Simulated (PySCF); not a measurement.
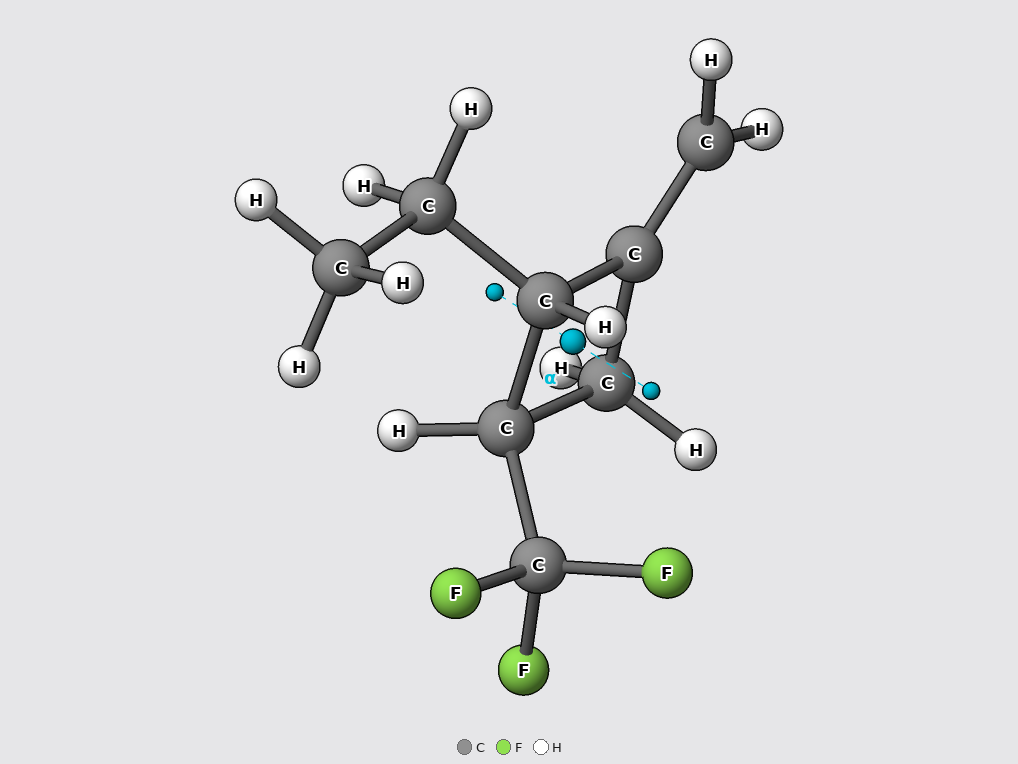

The small points mark where nucleus-independent chemical shifts (NICS) were computed: at the centre of each lettered ring and 1 Å above and below it. The geometry was computed by an optimisation with GFN2-xTB. No frequency run is at hand to confirm it as a minimum. Properties computed with GIAO PBE0/pcSseg-1 NMR shielding, non-relativistic, gas phase (PySCF 2.14.0).

Give NICS(0), NICS(1) and the out-of-plane component NICS(1)zz for each ring (means of the two sides).

| ring | members | NICS(0) | NICS(1) | NICS(1)zz |
| --- | --- | --- | --- | --- |
| α | C4 | 2.1 | −0.9 | 2.8 |

Values in ppm.

The PBE0/pcSseg-1 NMR shielding run behind this (22 atoms in its input) took 98 s on one thread (processor not recorded).
